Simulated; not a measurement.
## Zr(0001) / 4.5 Å vacuum / Zr(0001): how long must the leads be?

Aim: the cost and the error of short leads in a biased run of Zr(0001) / 4.5 Å vacuum / Zr(0001).

Calculated with an electronic-structure code; plane-wave DFT, PBE, PAW files; density and current solved under bias between two reservoirs (Landauer), atoms on ideal sites; PAW set soft_1.

## 1. The starting structure

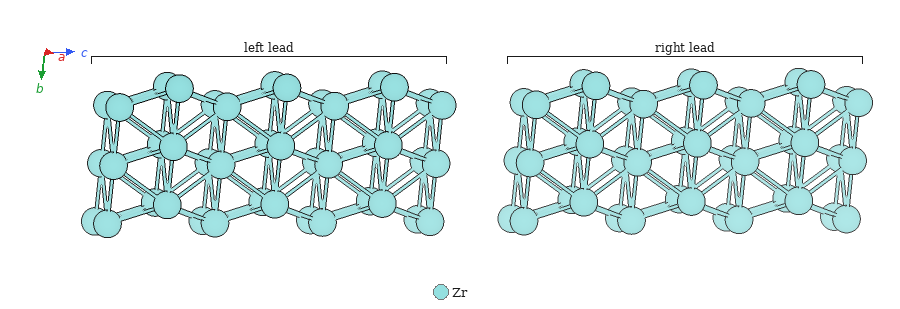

Start, viewed from the side, with the c axis across the page; zirconium light teal. 2×3×1 cells are drawn.

The cell holds 14 atoms: 14 Zr. Its edges and angles: a = 3.232 Å, b = 3.232 Å, c = 49.382 Å, α = 90.0°, β = 90.0°, γ = 120.0°. It derives from Zr. Regions: left lead, 7 atoms (7 Zr); right lead, 7 atoms (7 Zr). Vacuum lies along c.

## 2. Leads of 15.4 Å

The density is solved on a 7×7 mesh with one point along the slab's normal, since vacuum closes the cell; the transmission takes a finer 20×20 mesh, because tunnelling weighs small parts of the zone. The current is taken at 300 K, and the energy step of 0.036 eV resolves that Fermi function; the density is filled with the wider smearing of 0.1 eV, which the coarser mesh needs. The outer part of each lead acts as a reservoir. Here each lead spans 15.4 Å between its outer planes; longer leads screen the junction better and cost more bands and plane waves.

input.yaml

```yaml
crystal:
  lattice:
    - [3.232, 0.0, 0.0]
    - [-1.616, 2.798994105, 0.0]
    - [0.0, 0.0, 49.382]
  atoms:
    - { symbol: Zr, position: [0.3333333333, 0.6666666667, 0.1417520554] }
    - { symbol: Zr, position: [0.6666666667, 0.3333333333, 0.1938661861] }
    - { symbol: Zr, position: [0.3333333333, 0.6666666667, 0.2459803167] }
    - { symbol: Zr, position: [0.6666666667, 0.3333333333, 0.2980944474] }
    - { symbol: Zr, position: [0.3333333333, 0.6666666667, 0.350208578] }
    - { symbol: Zr, position: [0.6666666667, 0.3333333333, 0.4023227087] }
    - { symbol: Zr, position: [0.3333333333, 0.6666666667, 0.4544368393] }
    - { symbol: Zr, position: [0.3333333333, 0.6666666667, 0.5455631607] }
    - { symbol: Zr, position: [0.6666666667, 0.3333333333, 0.5976772913] }
    - { symbol: Zr, position: [0.3333333333, 0.6666666667, 0.649791422] }
    - { symbol: Zr, position: [0.6666666667, 0.3333333333, 0.7019055526] }
    - { symbol: Zr, position: [0.3333333333, 0.6666666667, 0.7540196833] }
    - { symbol: Zr, position: [0.6666666667, 0.3333333333, 0.8061338139] }
    - { symbol: Zr, position: [0.3333333333, 0.6666666667, 0.8582479446] }
kpoints:
  mp_grid: { grid: [7, 7, 1] }
hamiltonian:
  xc: pbe
  pseudopotentials: { kind: paw, paw: { folder: soft_1 } }
scf:
  occupations: { method: fermi_dirac, width: 0.1 }
  max_iter: 80
output:
  current_voltage:
    leads: [[2, 4], [9, 11]]
    bias: [0.5]
    kmesh: [20, 20]
    de: 0.036
    electrode_ends: [6, 7]
  write_potential: true
  write_density: true
  volumetric_format: npy
```

On the command line:

```bash
> dft run input.yaml --threads 4 --pin off --max-ram 15360MiB --backend cpu --events-out ev --progress --plain --runs-dir out
```

Numbers of over 12 decimals in the logs are rounded to 6 here.

The log of the run:

```text
Engine: dft, aarch64-unknown-linux-gnu
Pseudopotentials: kind: paw
Pseudopotential: Zr, paw, valence charge 12, recommended cutoff 420 eV (normal), soft_1/Zr.paw
Functional definition: PBE
  parameter kappa = 0.804
  parameter beta = 0.066725
  exchange = pbe_x(kappa = kappa, mu = beta*pi^2/3)
  correlation = pbe_c(beta = beta)
Crystal: 14 atoms, lattice volume = 446.727 Å³
Basis set: ecut = 420 eV, 8889 PW (Γ)
Bands: 101, of which v1, the nominal top of the filled ones, is band 84 counted from 1 (83 counted from 0)
Symmetry: 12 space group operations
Space group: P-6m2 (ITA 187), of the structure as read, at distance tolerance 7.6e-5 Å
k-points: 8 of 49 (time reversal used)
Non-local potential: Zr, projectors of the file, l = 0: 3, l = 1: 2, l = 2: 2, l = 3: 1
PAW form: soft (Blöchl's): semilocal exchange-correlation on the pseudo side does not see the compensation charge
PAW one-centre angular grid: Zr, 590 points (default); XC on 64 Gauss nodes
Initial density: superposition of atomic densities (neutral atoms: chi_scale 0, normalization atom)
Initial wavefunctions: pseudopotential atomic-orbital guess
Functional: x = pbe(κ = 0.804, μ = 0.219515), c = pbe(β = 0.066725)
SCF iter   1: F=—  HF=-58577.013033 eV  |F-HF|=—  |Δ(HF+E_count)|=         —  Δρ=3.73e-2  dr2=2.08e2  ethr=3.10e-3  ⟨swp⟩=9.2  Hψ=3642  notcnv=0
preconditioner: auto → LDOS  [metal: Δε(μ)=0.010 eV  Ē_g=2.618 eV  σ=0.100 eV  W_gap=0.03  n_scr=90 (ndim 8)  ℏωp=13.1 eV  f_vac=0.198  D(μ)=22.80/eV (n_scr^D=244)  β→1.0]
SCF iter   2: F=—  HF=-58574.970414 eV  |F-HF|=—  |Δ(HF+E_count)|=    2.04e0  Δρ=3.09e-2  dr2=2.88e2  ethr=3.10e-3  ⟨swp⟩=6.8  Hψ=2987  notcnv=0
SCF iter   3: F=—  HF=-58571.094462 eV  |F-HF|=—  |Δ(HF+E_count)|=    3.88e0  Δρ=8.00e-3  dr2=6.03e0  ethr=3.10e-3  ⟨swp⟩=5.9  Hψ=2188  notcnv=0
SCF iter   4: F=—  HF=-58570.981062 eV  |F-HF|=—  |Δ(HF+E_count)|=   1.13e-1  Δρ=3.25e-3  dr2=2.59e0  ethr=3.10e-3  ⟨swp⟩=1.6  Hψ=867  notcnv=0
SCF iter   5: F=—  HF=-58570.978080 eV  |F-HF|=—  |Δ(HF+E_count)|=   2.98e-3  Δρ=1.66e-3  dr2=1.54e-1  ethr=1.54e-3  ⟨swp⟩=1.0  Hψ=856  notcnv=0
SCF iter   6: F=—  HF=-58570.971162 eV  |F-HF|=—  |Δ(HF+E_count)|=   6.92e-3  Δρ=4.91e-4  dr2=4.69e-2  ethr=9.16e-5  ⟨swp⟩=1.9  Hψ=976  notcnv=0
SCF iter   7: F=—  HF=-58570.971168 eV  |F-HF|=—  |Δ(HF+E_count)|=   5.97e-6  Δρ=2.23e-4  dr2=9.82e-4  ethr=2.79e-5  ⟨swp⟩=1.9  Hψ=963  notcnv=0
SCF iter   8: F=—  HF=-58570.971112 eV  |F-HF|=—  |Δ(HF+E_count)|=   5.56e-5  Δρ=9.13e-5  dr2=9.14e-4  ethr=5.84e-7  ⟨swp⟩=3.4  Hψ=1538  notcnv=0
SCF iter   9: F=—  HF=-58570.971117 eV  |F-HF|=—  |Δ(HF+E_count)|=   4.81e-6  Δρ=7.20e-5  dr2=6.32e-4  ethr=5.44e-7  ⟨swp⟩=1.0  Hψ=824  notcnv=0
SCF iter  10: F=—  HF=-58570.971105 eV  |F-HF|=—  |Δ(HF+E_count)|=   1.24e-5  Δρ=3.58e-5  dr2=2.76e-4  ethr=3.76e-7  ⟨swp⟩=1.0  Hψ=808  notcnv=0
SCF iter  11: F=—  HF=-58570.971107 eV  |F-HF|=—  |Δ(HF+E_count)|=   2.91e-6  Δρ=6.95e-6  dr2=6.56e-6  ethr=1.65e-7  ⟨swp⟩=1.2  Hψ=834  notcnv=0
SCF iter  12: F=—  HF=-58570.970759 eV  |F-HF|=—  |Δ(HF+E_count)|=   3.49e-4  Δρ=2.06e-6  dr2=2.03e-7  ethr=3.90e-9  ⟨swp⟩=4.2  Hψ=1284  notcnv=0
SCF iter  13: F=-58570.970759 eV  HF=-58570.970759 eV  |F-HF|=3.98e-8  |Δ(HF+E_count)|=   1.45e-8  Δρ=7.11e-7  dr2=4.33e-8  ethr=5.95e-11  ⟨swp⟩=14.9  Hψ=2370  notcnv=0
SCF 1 converged in 13 iterations: F = -58570.970759 eV  dr2 = 4.33e-8
  greatest PAW one-centre occupation: 0.997 electrons in one spin orbital (limit 2), on the Zr atom at site 11 (counted from 0), in its partial waves of l = 0
bias +0 V, iteration  1: dr2 2.35e-1 eV, mean Fermi level 9.1484 eV
bias +0 V, iteration  2: dr2 4.12e-3 eV, mean Fermi level 9.1498 eV
bias +0 V, iteration  3: dr2 3.31e-4 eV, mean Fermi level 9.1520 eV
bias +0 V, iteration  4: dr2 3.10e-5 eV, mean Fermi level 9.1525 eV
bias +0 V, iteration  5: dr2 2.40e-6 eV, mean Fermi level 9.1525 eV
bias +0 V, iteration  6: dr2 1.70e-7 eV, mean Fermi level 9.1525 eV
bias +0 V, iteration  7: dr2 6.03e-9 eV, mean Fermi level 9.1525 eV
bias +0.5 V, iteration  1: dr2 2.11e2 eV, mean Fermi level 9.1183 eV
bias +0.5 V, iteration  2: dr2 1.30e1 eV, mean Fermi level 9.1534 eV
bias +0.5 V, iteration  3: dr2 7.29e-1 eV, mean Fermi level 9.1521 eV
bias +0.5 V, iteration  4: dr2 2.71e-3 eV, mean Fermi level 9.1532 eV
bias +0.5 V, iteration  5: dr2 4.21e-4 eV, mean Fermi level 9.1534 eV
bias +0.5 V, iteration  6: dr2 9.47e-5 eV, mean Fermi level 9.1531 eV
bias +0.5 V, iteration  7: dr2 7.40e-6 eV, mean Fermi level 9.1532 eV
bias +0.5 V, iteration  8: dr2 4.28e-7 eV, mean Fermi level 9.1532 eV
bias +0.5 V, iteration  9: dr2 1.52e-7 eV, mean Fermi level 9.1532 eV
bias +0.5 V, iteration 10: dr2 9.39e-9 eV, mean Fermi level 9.1532 eV
transmission: 134 of 1320 steps passed
transmission: 266 of 1320 steps passed
[...]
transmission: 1320 of 1320 steps passed
WARN: The output density's exchange-correlation potential varies sharply where the density is thin. Do not read a vacuum level from v_tot or v_xc, or from such a field of the output density. On a cell that repeats whose density bears no net charge and no dipole along the vacuum's axis use v_es (v_loc + v_h of the components); under efield.dipole_correction with no amplitude use v_es + v_field, which holds any externa [...]
SCF converged after 13 iterations
Free energy (F): -58570.970759 eV
Harris-Foulkes:  -58570.970759 eV  (|F-HF|=3.98e-8)
Internal energy: -58570.299967 eV  (E = F + TS)
E sigma→0 (E₀):  -58570.635363 eV
Entropy (-TS):   -0.670792 eV (-47.914 meV/atom)
Fermi energy:    9.160130 eV
--- Per-component energies (eV) ---
  E_band       = -2169.756339
  E_kinetic    = 4408.617472
  E_local      = -116951.511975  (includes V_loc(G=0)·N_el)
  E_nonlocal   = 1052.599142
  E_hartree    = 56593.424373
  E_xc         = -2156.913248
  E_vxc        = -2547.448216  (∫ρ·V_xc dr)
  E_paw        = -41494.135189  (= ΣΔE_a)
  E_vpaw       = -1318.934614  (= ΣTr[D̂ρ^β])
  E_aug_tail   = -0.000352  (compensation charges beyond the density's cutoff)
  E_ewald      = 39977.619810
  E_smearing   = -0.670792  (= −TS)
  E_closure    = -0.000000  (closes the sum)
  Σ components = -58570.970759   (vs F -58570.970759, Δ=0.00e0)
--- Band table (eV; the first three rows and the last of 8) ---
  k-point 0: bands = [... 80 lower, 9.8346, 9.8822, 9.8822, 9.8837, 9.8837, 9.9078, 9.9078, 9.9082, ... 13 higher]
  k-point 1: bands = [... 80 lower, 9.2397, 9.2917, 9.3087, 9.4243, 9.4268, 9.5082, 9.5166, 9.7019, ... 13 higher]
  k-point 2: bands = [... 80 lower, 8.6651, 8.6662, 8.8729, 9.1038, 9.1053, 9.3547, 9.4258, 9.4764, ... 13 higher]
  k-point 7: bands = [... 80 lower, 8.4818, 8.5200, 8.8795, 8.9584, 8.9821, 9.0331, 9.0524, 9.1786, ... 13 higher]
--- Current–voltage curve ---
  leads      : [2, 4] from 7.00 to 22.44 and [9, 11] from 26.94 to 42.38 Å, reservoirs outside 16.44 and 32.94
  electrodes : end at 22.44 and 26.94 Å
  density    : 201 bands, filled at a thermal energy of 1.000e-1 eV; current at 300 K
  bias (V)   current (A)   every other point   every other energy   edges, levels   drop (V)   electrons moved   misfit (meV)   iterations
        +0      0.0000e0            0.0000e0             0.0000e0        0.0000e0     +0.000            0.00e0         1466.4   7
      +0.5     2.9508e-6           3.8114e-6            2.9369e-6       1.1945e-7     +0.359          -2.83e-3         1546.0   10
  At 0 V the conductance is 1.2897e-5 S, 1.4257e14 S/m².
```

The job ended after 4.9 min (4 threads of Arm Neoverse V1, shared host; peak memory 2.2 GiB).

In the SCF lines HF is the Harris–Foulkes energy and dr2 the Hartree energy of the density residual, in eV; the loop may stop once dr2 is under the threshold and the program's other checks hold. Hψ counts applications of the Hamiltonian.

The run finished; it serves as a test, and its numbers are not taken as the result.

## 3. Leads of 23.2 Å

System of this step: Zr(0001) / 4.5 Å vacuum / Zr(0001). The cell holds 20 atoms: 20 Zr. Its edges and angles: a = 3.232 Å, b = 3.232 Å, c = 64.823 Å, α = 90.0°, β = 90.0°, γ = 120.0°. It derives from Zr. Regions: left lead, 10 atoms (10 Zr); right lead, 10 atoms (10 Zr). Vacuum lies along c.

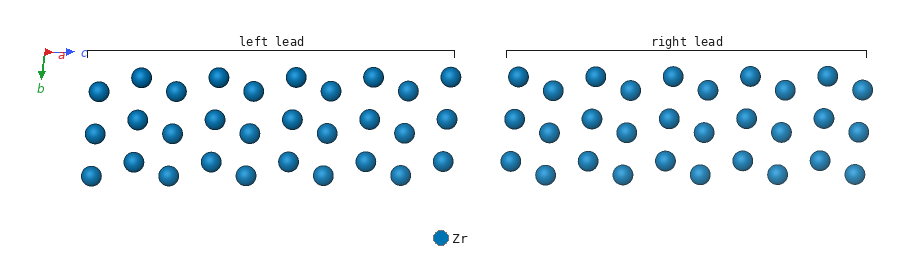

The cell of this step (zirconium blue). 1×3×1 cells are drawn.

input.yaml

```yaml
crystal:
  lattice:
    - [3.232, 0.0, 0.0]
    - [-1.616, 2.798994105, 0.0]
    - [0.0, 0.0, 64.823]
  atoms:
    - { symbol: Zr, position: [0.3333333333, 0.6666666667, 0.1079863629] }
    - { symbol: Zr, position: [0.6666666667, 0.3333333333, 0.1476867778] }
    - { symbol: Zr, position: [0.3333333333, 0.6666666667, 0.1873871928] }
    - { symbol: Zr, position: [0.6666666667, 0.3333333333, 0.2270876078] }
    - { symbol: Zr, position: [0.3333333333, 0.6666666667, 0.2667880228] }
    - { symbol: Zr, position: [0.6666666667, 0.3333333333, 0.3064884377] }
    - { symbol: Zr, position: [0.3333333333, 0.6666666667, 0.3461888527] }
    - { symbol: Zr, position: [0.6666666667, 0.3333333333, 0.3858892677] }
    - { symbol: Zr, position: [0.3333333333, 0.6666666667, 0.4255896827] }
    - { symbol: Zr, position: [0.6666666667, 0.3333333333, 0.4652900977] }
    - { symbol: Zr, position: [0.6666666667, 0.3333333333, 0.5347099023] }
    - { symbol: Zr, position: [0.3333333333, 0.6666666667, 0.5744103173] }
    - { symbol: Zr, position: [0.6666666667, 0.3333333333, 0.6141107323] }
    - { symbol: Zr, position: [0.3333333333, 0.6666666667, 0.6538111473] }
    - { symbol: Zr, position: [0.6666666667, 0.3333333333, 0.6935115623] }
    - { symbol: Zr, position: [0.3333333333, 0.6666666667, 0.7332119772] }
    - { symbol: Zr, position: [0.6666666667, 0.3333333333, 0.7729123922] }
    - { symbol: Zr, position: [0.3333333333, 0.6666666667, 0.8126128072] }
    - { symbol: Zr, position: [0.6666666667, 0.3333333333, 0.8523132222] }
    - { symbol: Zr, position: [0.3333333333, 0.6666666667, 0.8920136371] }
kpoints:
  mp_grid: { grid: [7, 7, 1] }
hamiltonian:
  xc: pbe
  pseudopotentials: { kind: paw, paw: { folder: soft_1 } }
scf:
  occupations: { method: fermi_dirac, width: 0.1 }
  max_iter: 80
output:
  current_voltage:
    leads: [[4, 6], [14, 16]]
    bias: [0.5]
    kmesh: [20, 20]
    de: 0.036
    electrode_ends: [9, 10]
  write_potential: true
  write_density: true
  volumetric_format: npy
```

The log of the run:

```text
[...]
Crystal: 20 atoms, lattice volume = 586.411 Å³
Basis set: ecut = 420 eV, 11665 PW (Γ)
Bands: 144, of which v1, the nominal top of the filled ones, is band 120 counted from 1 (119 counted from 0)
Symmetry: 12 space group operations
[...]
k-points: 8 of 49 (time reversal used)
[...]
SCF iter   1: F=—  HF=-83680.979670 eV  |F-HF|=—  |Δ(HF+E_count)|=         —  Δρ=3.54e-2  dr2=3.05e2  ethr=3.10e-3  ⟨swp⟩=8.9  Hψ=5240  notcnv=0
[...]
SCF iter  13: F=-83674.209446 eV  HF=-83674.209446 eV  |F-HF|=2.33e-8  |Δ(HF+E_count)|=   2.42e-9  Δρ=7.33e-7  dr2=3.00e-8  ethr=4.17e-11  ⟨swp⟩=2.5  Hψ=2072  notcnv=0
SCF 1 converged in 13 iterations: F = -83674.209446 eV  dr2 = 3.00e-8
[...]
bias +0 V, iteration  1: dr2 1.56e-1 eV, mean Fermi level 10.3033 eV
bias +0 V, iteration  2: dr2 1.35e-3 eV, mean Fermi level 10.3033 eV
bias +0 V, iteration  3: dr2 1.11e-4 eV, mean Fermi level 10.3054 eV
bias +0 V, iteration  4: dr2 8.61e-6 eV, mean Fermi level 10.3053 eV
bias +0 V, iteration  5: dr2 1.03e-6 eV, mean Fermi level 10.3053 eV
bias +0 V, iteration  6: dr2 6.28e-8 eV, mean Fermi level 10.3054 eV
bias +0.5 V, iteration  1: dr2 4.66e2 eV, mean Fermi level 10.2569 eV
bias +0.5 V, iteration  2: dr2 2.76e1 eV, mean Fermi level 10.3061 eV
bias +0.5 V, iteration  3: dr2 3.40e0 eV, mean Fermi level 10.3076 eV
bias +0.5 V, iteration  4: dr2 3.84e-2 eV, mean Fermi level 10.3095 eV
bias +0.5 V, iteration  5: dr2 8.94e-3 eV, mean Fermi level 10.3099 eV
bias +0.5 V, iteration  6: dr2 4.42e-4 eV, mean Fermi level 10.3100 eV
bias +0.5 V, iteration  7: dr2 9.16e-5 eV, mean Fermi level 10.3099 eV
bias +0.5 V, iteration  8: dr2 1.12e-5 eV, mean Fermi level 10.3100 eV
bias +0.5 V, iteration  9: dr2 2.33e-6 eV, mean Fermi level 10.3100 eV
bias +0.5 V, iteration 10: dr2 7.75e-8 eV, mean Fermi level 10.3101 eV
transmission: 168 of 1672 steps passed
transmission: 335 of 1672 steps passed
[...]
transmission: 1716 of 1716 steps passed
[...]
SCF converged after 13 iterations
Free energy (F): -83674.209446 eV
[...]
Internal energy: -83673.309217 eV  (E = F + TS)
E sigma→0 (E₀):  -83673.759332 eV
Entropy (-TS):   -0.900230 eV (-45.011 meV/atom)
Fermi energy:    10.308362 eV
[...]
--- Band table (eV; the first three rows and the last of 8) ---
  k-point 0: bands = [... 116 lower, 11.0041, 11.0127, 11.0127, 11.0128, 11.0128, 11.0585, 11.0825, 11.0825, ... 20 higher]
  k-point 1: bands = [... 116 lower, 10.4248, 10.4535, 10.4684, 10.5783, 10.5806, 10.6398, 10.6482, 10.7816, ... 20 higher]
  k-point 2: bands = [... 116 lower, 9.8420, 9.8431, 10.0213, 10.2530, 10.2532, 10.4897, 10.5545, 10.5960, ... 20 higher]
  k-point 7: bands = [... 116 lower, 9.6422, 9.6762, 10.0298, 10.0828, 10.1205, 10.1477, 10.1733, 10.2278, ... 20 higher]
--- Current–voltage curve ---
[...]
electrodes : end at 30.16 and 34.66 Å
  density    : 280 bands, filled at a thermal energy of 1.000e-1 eV; current at 300 K
[...]
At 0 V the conductance is 1.4668e-5 S, 1.6214e14 S/m².
```

Wall time 8.1 min (4 threads); peak memory 3.6 GiB; 26 min of CPU time.

Numbers from this step:

```yaml
free_energy: -83674.2094 eV
energy_at_zero_smearing: -83673.7593 eV
fermi_energy: 10.31 eV
conductance_at_0_v: 1.62e14 S/m²
conductance_at_0_v_per_cell: 0.1893 G₀
current_at_0p5_v: 3.14e-6 A
voltage_drop_at_0p5_v: 0.3979 V
cell_area: 9.046 Å²
i_v_at_the_lowest_positive_bias_per_cell: 0.08116 G₀
```

Cell area 9.046 Å². Table of current through one cell, I by bias:

```
bias (V)  current through one cell, I (μA)
   0.000                                 0
   0.500                              3.14
```

Curves for up to five of the biases; the window between the two Fermi levels is ±V/2. Transmission per spin, zone mean against energy, zero at the mean Fermi level; read off at these points:

```
energy (eV)     0 V   0.5 V
     -0.540       -  0.0439
     -0.468       -  0.0303
     -0.360       -  0.0577
     -0.288  0.0386  0.0692
     -0.216  0.0925  0.0609
     -0.108   0.126  0.0137
     -0.036   0.151  0.0440
      0.000   0.201  0.0824
      0.036   0.210  0.0838
      0.108   0.231   0.133
      0.216   0.382   0.129
      0.288   0.369   0.129
      0.360       -   0.187
      0.468       -   0.248
      0.540       -   0.271
```

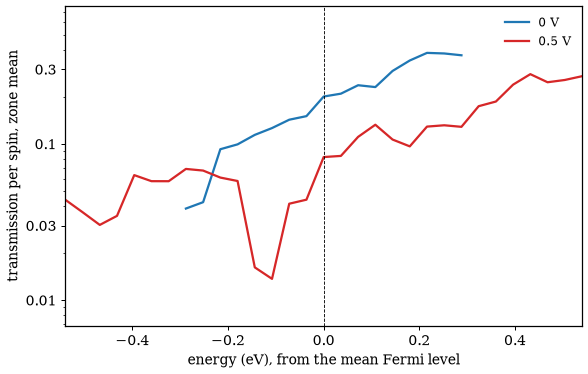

Transmission per spin, zone mean against energy.

The open channels of the leads at 0 V, zone mean by energy, zero at the Fermi level:

```
energy (eV)  channels left  channels right
     -0.288          0.383           0.383
     -0.252          0.412           0.412
     -0.216          0.502           0.502
     -0.180          0.495           0.495
     -0.144          0.495           0.495
     -0.108          0.585           0.585
     -0.072           0.57            0.57
     -0.036           0.51            0.51
      0.000          0.675           0.675
      0.036           0.71            0.71
      0.072          0.828           0.828
      0.108          0.935           0.935
      0.144           0.98            0.98
      0.180           1.19            1.19
      0.216           1.29            1.29
      0.252           1.22            1.22
      0.288           1.15            1.15
```

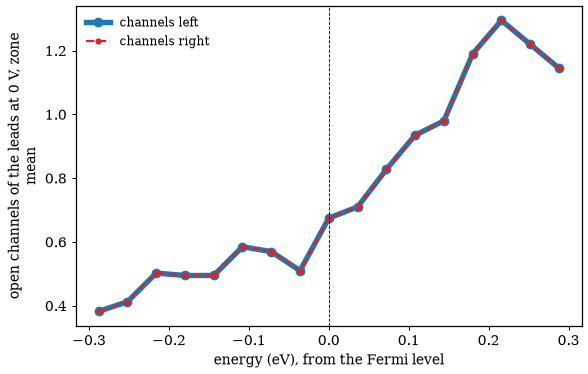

Open channels of the leads at 0 V, zone mean against energy.

Table of Hartree potential energy less that at 0 V, planar mean, 0.5 V by z:

```
z (Å)  Hartree potential energy less that at 0 V, planar mean, 0.5 V (eV)
    5                                                               0.255
   10                                                               0.254
   15                                                               0.246
   20                                                               0.224
   25                                                               0.168
   30                                                              0.0946
   35                                                              -0.116
   40                                                              -0.169
   45                                                              -0.205
   50                                                              -0.236
   55                                                              -0.244
   60                                                              -0.243
```

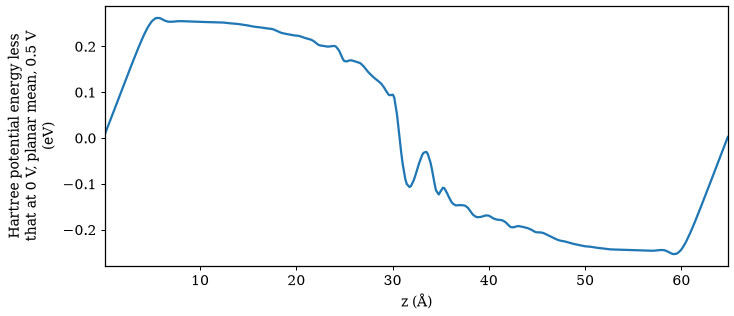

Hartree potential energy less that at 0 V, planar mean, 0.5 V, plotted against z.

The biased cycles converged, and the potential of a lead differs from one period to the next by at most 80 meV, more than the few hundredths of an eV wanted.

(Continued in part 2 of 2.)

[Logs are printed without paths, hosts, clocks, repeated set-up lines and the standing remarks that a program may print on its own settings, such as how far it seeks lower states.]

[Hosts, paths, dates, database ids (printed as entryN), source tags and the programs' standing remarks are cut or masked in the printed files.]
